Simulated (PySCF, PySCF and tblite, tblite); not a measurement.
**C5H11AsO: a path driven as pyramidal inversion, and NMR exchange**

How fast is pyramidal inversion in C5H11AsO (`C=COC[C@H](C)[AsH2]`), and when do the exchanging lines merge?

Programs: PySCF 2.14.0 with density-fitted response routines of our own, and tblite 0.8.0. All values are computed, except where a source is named. Atoms count from 0 throughout.

### 1 The starting structure

18 atoms, charge 0, multiplicity 1; geometry from: force field or distance geometry start.

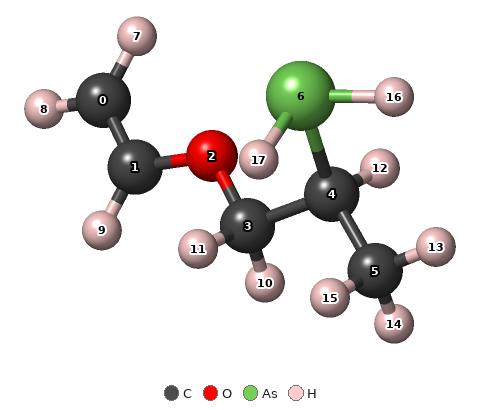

The starting geometry (carbon dark grey, oxygen red, arsenic green, hydrogen pink), atoms numbered.

### 2 GFN2-xTB relaxation, start minimum

Job settings and geometry (Å):

```
{"job": {"xc": "GFN2-xTB", "basis": "xTB", "kind": "relax"}, "charge": 0, "multiplicity": 1}
C      3.608100     0.565400    -0.027400
C      2.534700    -0.173300    -0.317300
O      1.291500     0.186600     0.171800
C      0.122900    -0.577000    -0.124500
C     -1.106500     0.063700     0.531300
C     -2.352200    -0.806400     0.321900
As    -1.390900     1.876900    -0.245100
H      3.503600     1.469300     0.576000
H      4.582100     0.282200    -0.393500
H      2.653500    -1.073400    -0.903600
H      0.259000    -1.610900     0.292700
H     -0.020400    -0.658900    -1.215500
H     -0.930400     0.179900     1.625000
H     -3.222200    -0.334500     0.808200
H     -2.195500    -1.795200     0.788900
H     -2.565100    -0.939800    -0.744500
H     -2.798500     2.039300     0.423000
H     -1.982500     1.312400    -1.579100
```

Started as:

```bash
> OMP_NUM_THREADS=1 python ens_run.py task.json out
```

This one command runs the whole study; its stages follow in the order run.

Log:

```text
step      E/eV     max force
  0    -617.60487    0.964
  1    -617.65649    0.600
  2    -617.69485    0.534
  3    -617.72092    0.492
  4    -617.74463    0.576
  5    -617.76663    0.453
  6    -617.78511    0.312
  7    -617.79673    0.253
  8    -617.80489    0.236
  9    -617.81115    0.212
 10    -617.81670    0.165
 11    -617.82183    0.195
 12    -617.82656    0.198
 13    -617.83069    0.241
 14    -617.83354    0.182
 15    -617.83527    0.092
 16    -617.83657    0.096
 17    -617.83806    0.111
 18    -617.84014    0.171
 19    -617.84277    0.201
 20    -617.84545    0.184
 21    -617.84762    0.142
 22    -617.84911    0.095
 23    -617.85001    0.066
 24    -617.85066    0.067
 25    -617.85134    0.087
 26    -617.85217    0.103
 27    -617.85317    0.096
 28    -617.85418    0.062
 29    -617.85506    0.068
 30    -617.85595    0.090
 31    -617.85701    0.109
 32    -617.85811    0.089
 33    -617.85906    0.065
 34    -617.85990    0.075
 35    -617.86081    0.089
 36    -617.86196    0.091
 37    -617.86316    0.073
 38    -617.86402    0.073
 39    -617.86461    0.066
 40    -617.86518    0.067
 41    -617.86574    0.058
 42    -617.86623    0.056
 43    -617.86667    0.046
 44    -617.86707    0.051
 45    -617.86749    0.053
 46    -617.86793    0.061
 47    -617.86835    0.055
 48    -617.86880    0.070
 49    -617.86937    0.070
 50    -617.87013    0.068
 51    -617.87096    0.078
 52    -617.87198    0.095
 53    -617.87326    0.088
 54    -617.87447    0.102
 55    -617.87552    0.070
 56    -617.87634    0.059
 57    -617.87699    0.063
 58    -617.87758    0.072
 59    -617.87815    0.068
 60    -617.87865    0.055
 61    -617.87914    0.057
 62    -617.87978    0.067
 63    -617.88063    0.069
 64    -617.88161    0.088
 65    -617.88241    0.107
 66    -617.88330    0.081
 67    -617.88399    0.056
 68    -617.88493    0.053
 69    -617.88556    0.056
 70    -617.88627    0.069
 71    -617.88663    0.044
 72    -617.88687    0.037
 73    -617.88707    0.026
 74    -617.88724    0.030
 75    -617.88736    0.025
 76    -617.88745    0.026
 77    -617.88755    0.026
 78    -617.88769    0.031
 79    -617.88784    0.033
 80    -617.88797    0.023
 81    -617.88808    0.022
 82    -617.88820    0.023
 83    -617.88835    0.031
 84    -617.88854    0.034
 85    -617.88872    0.026
 86    -617.88888    0.026
 87    -617.88901    0.030
 88    -617.88915    0.029
 89    -617.88925    0.019
 90    -617.88932    0.015
 91    -617.88936    0.015
 92    -617.88939    0.016
 93    -617.88943    0.015
 94    -617.88946    0.014
 95    -617.88949    0.013
 96    -617.88952    0.014
 97    -617.88957    0.016
 98    -617.88961    0.015
 99    -617.88964    0.014
100    -617.88966    0.012
101    -617.88969    0.013
102    -617.88972    0.017
103    -617.88975    0.016
104    -617.88977    0.013
105    -617.88979    0.012
106    -617.88982    0.012
107    -617.88984    0.013
108    -617.88986    0.014
109    -617.88988    0.013
110    -617.88991    0.012
111    -617.88993    0.013
112    -617.88995    0.014
113    -617.88998    0.015
114    -617.89002    0.015
115    -617.89007    0.015
116    -617.89012    0.017
117    -617.89016    0.016
118    -617.89021    0.017
119    -617.89026    0.017
120    -617.89033    0.018
121    -617.89039    0.022
122    -617.89045    0.023
123    -617.89050    0.017
124    -617.89053    0.016
125    -617.89056    0.013
126    -617.89058    0.013
127    -617.89059    0.013
128    -617.89060    0.008
129    -617.89061    0.006
130    -617.89062    0.004
131    -617.89062    0.004
132    -617.89062    0.003
```

Gain 0.286 eV; displacement 0.38 Å root mean square.

### 3 Relaxed scan, inversion

Job settings and geometry (Å):

```
{"job": {"xc": "GFN2-xTB", "basis": "xTB", "coordinate": [["t", [17, 4, 16, 6], 0.3333333333333333], ["t", [4, 16, 17, 6], 0.3333333333333333], ["t", [16, 17, 4, 6], 0.3333333333333333]], "kind": "drive"}, "charge": 0, "multiplicity": 1}
C      3.409796     0.720526    -0.277438
C      2.397675    -0.127993    -0.231749
O      1.146326     0.259757     0.127037
C      0.121111    -0.708280     0.027379
C     -1.126880    -0.081867     0.633019
C     -2.387755    -0.809206     0.193900
As    -1.075257     1.854787     0.135016
H      3.267656     1.760004    -0.043409
H      4.394366     0.392459    -0.549064
H      2.511272    -1.181339    -0.468661
H      0.412192    -1.631399     0.549682
H     -0.058729    -0.952976    -1.030430
H     -1.040857    -0.133413     1.724932
H     -3.261581    -0.375406     0.679044
H     -2.339777    -1.867410     0.454590
H     -2.519857    -0.727920    -0.885476
H     -2.570204     2.033706     0.278676
H     -1.288257     1.582287    -1.328704
```

Log:

```text
point  coordinate     E/eV
  0    -45.500     -617.70613
  1    -35.000     -617.15038
  2    -22.800     -616.32332
  3      6.500     -615.27340
  4     22.500     -616.34190
  5     34.700     -617.14335
  6     45.300     -617.68370
  7     53.400     -617.85732
```

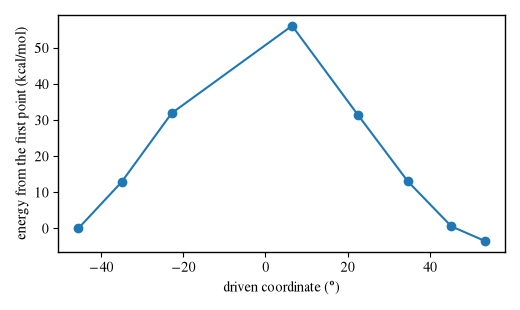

Energy along the scan.

### 4 Nudged elastic band, leg 1

Changed since step 3:

```diff
@@ -1,2 +1,2 @@
-{"job": {"xc": "GFN2-xTB", "basis": "xTB", "coordinate": [["t", [17, 4, 16, 6], 0.3333333333333333], ["t", [4, 16, 17, 6], 0.3333333333333333], ["t", [16, 17, 4, 6], 0.3333333333333333]], "kind": "drive"}, "charge": 0, "multiplicity": 1}
+{"job": {"xc": "GFN2-xTB", "basis": "xTB", "kind": "neb"}, "charge": 0, "multiplicity": 1}
 C      3.409796     0.720526    -0.277438
```

Log:

```text
image   E - E0 / eV
  0       0.0000
  1       0.1152
  2       2.7861
  3       0.4593
  4       0.0618
  5       0.0312
  6       0.0249
```

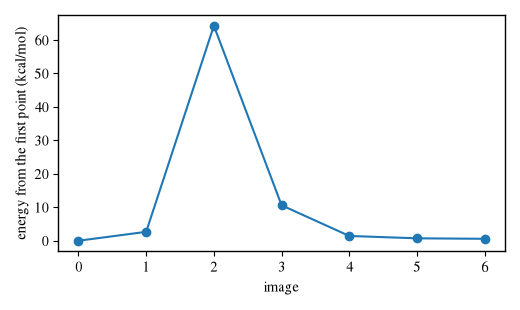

Energy along the band.

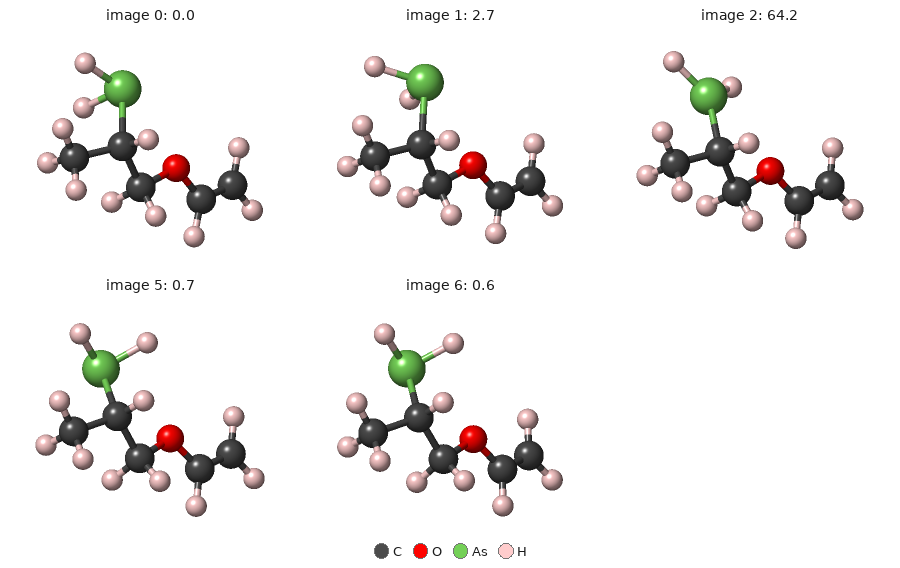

Images along the band, with energies in kcal/mol.

### 5 Saddle search, leg 1

Job settings and geometry (Å):

```
{"job": {"xc": "GFN2-xTB", "basis": "xTB", "kind": "saddle"}, "charge": 0, "multiplicity": 1}
C      3.333504     0.742646    -0.312638
C      2.345218    -0.133487    -0.258126
O      1.061124     0.239021    -0.027469
C      0.071021    -0.765932    -0.086679
C     -1.157026    -0.178603     0.585785
C     -2.424424    -0.971419     0.323701
As    -1.341731     1.656780    -0.121715
H      3.149073     1.794609    -0.190032
H      4.344443     0.424608    -0.477672
H      2.508640    -1.199731    -0.380500
H      0.409884    -1.679857     0.422992
H     -0.149779    -1.012120    -1.136190
H     -0.967440    -0.135307     1.665953
H     -3.287375    -0.433371     0.721636
H     -2.378201    -1.948385     0.805142
H     -2.573223    -1.113125    -0.747027
H     -2.662913     2.235694    -0.170600
H     -0.280796     2.477980    -0.616561
```

Log:

```text
step      E/eV     max force
  0    -615.10455   0.0917
  1    -615.10792   0.0810
  2    -615.10950   0.1287
  3    -615.10962   0.0681
  4    -615.11011   0.0848
  5    -615.11083   0.0230
  6    -615.11113   0.0419
  7    -615.11122   0.0085
  8    -615.11124   0.0033
lowest wavenumbers (cm-1): -1705.8 57.9 67.7 87.8 129.0 146.8
```

Point group C1; 1 imaginary mode, 1706i cm⁻¹, carried by H17, H16. Steps downhill from it reached both ends.

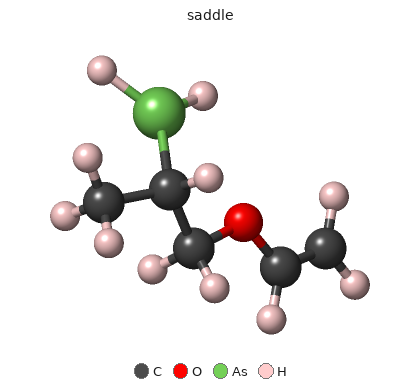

The saddle point.

### 6 Shieldings, start: PBE0/pcSseg-1

Job settings and geometry (Å):

```
{"job": {"kind": "nmr", "xc": "PBE0", "basis": "pcSseg-1", "pop": false}, "charge": 0, "multiplicity": 1}
C      3.409796     0.720526    -0.277438
C      2.397675    -0.127993    -0.231749
O      1.146326     0.259757     0.127037
C      0.121111    -0.708280     0.027379
C     -1.126880    -0.081867     0.633019
C     -2.387755    -0.809206     0.193900
As    -1.075257     1.854787     0.135016
H      3.267656     1.760004    -0.043409
H      4.394366     0.392459    -0.549064
H      2.511272    -1.181339    -0.468661
H      0.412192    -1.631399     0.549682
H     -0.058729    -0.952976    -1.030430
H     -1.040857    -0.133413     1.724932
H     -3.261581    -0.375406     0.679044
H     -2.339777    -1.867410     0.454590
H     -2.519857    -0.727920    -0.885476
H     -2.570204     2.033706     0.278676
H     -1.288257     1.582287    -1.328704
```

Log:

```text
coarse grid: 65608 points
cycle   1  E = -2507.2578023311  dE = -8.956e-02  |g| = 8.656e-01  |ddm| = 3.738e+00
cycle   2  E = -2507.2164099353  dE =  4.139e-02  |g| = 8.701e-01  |ddm| = 1.089e+00
cycle   3  E = -2507.3313789574  dE = -1.150e-01  |g| = 1.986e-01  |ddm| = 7.430e-01
cycle   4  E = -2507.3378740538  dE = -6.495e-03  |g| = 5.547e-02  |ddm| = 1.418e-01
cycle   5  E = -2507.3383144513  dE = -4.404e-04  |g| = 1.747e-02  |ddm| = 4.855e-02
cycle   6  E = -2507.3383882474  dE = -7.380e-05  |g| = 4.175e-03  |ddm| = 1.682e-02
cycle   7  E = -2507.3383921372  dE = -3.890e-06  |g| = 9.723e-04  |ddm| = 4.283e-03
final grid: 139416 points
cycle   8  E = -2507.3383540537  dE =  7.928e-08  |g| = 1.262e-03  |ddm| = 3.003e-03
cycle   9  E = -2507.3383536635  dE =  3.902e-07  |g| = 1.835e-03  |ddm| = 2.680e-03
cycle  10  E = -2507.3383544334  dE = -7.699e-07  |g| = 2.205e-04  |ddm| = 1.478e-03
cycle  11  E = -2507.3383544460  dE = -1.257e-08  |g| = 4.170e-05  |ddm| = 2.318e-04
cycle  12  E = -2507.3383544462  dE = -2.728e-10  |g| = 8.139e-06  |ddm| = 3.198e-05
converged SCF energy = -2507.3383544462

GIAO shielding tensors (ppm)
atom      isotropic    diamagn.    paramagn.     s11        s22        s33       span
  0 C       91.228     254.491    -163.263    -10.460    118.486    165.657    176.117
  1 C       29.148     251.818    -222.670    -73.553     66.714     94.284    167.837
  2 O      198.564     401.501    -202.937     98.633    215.288    281.770    183.137
  3 C      107.740     247.330    -139.590     72.230    100.768    150.221     77.991
  4 C      152.734     248.226     -95.492    132.361    161.175    164.667     32.306
  5 C      161.372     245.980     -84.608    146.602    151.117    186.397     39.795
  6 As    1602.592    2875.111   -1272.520   1405.969   1476.056   1925.749    519.780
  7 H       26.938      31.611      -4.673     24.469     24.863     31.483      7.014
  8 H       27.372      27.684      -0.312     25.221     26.207     30.688      5.467
  9 H       25.346      30.108      -4.761     22.640     24.291     29.108      6.468
 10 H       27.653      31.956      -4.303     23.789     27.537     31.634      7.845
 11 H       28.455      32.887      -4.432     24.477     28.959     31.929      7.452
 12 H       29.427      32.323      -2.896     26.176     27.028     35.078      8.902
 13 H       30.026      29.283       0.744     25.135     28.205     36.739     11.604
 14 H       30.357      29.092       1.265     25.075     27.289     38.706     13.631
 15 H       30.564      30.232       0.332     26.517     29.407     35.768      9.251
 16 H       28.866      30.652      -1.787     21.965     25.041     39.591     17.626
 17 H       28.973      30.579      -1.605     23.134     25.355     38.431     15.297
```

It took 24 s on 1 thread of Arm Neoverse V2, shared host; peak memory 1 GiB.

Key values: HOMO -6.68 eV, LUMO 0.61 eV; dipole 2.47 D.

(Part 1 of 2 ends here.)
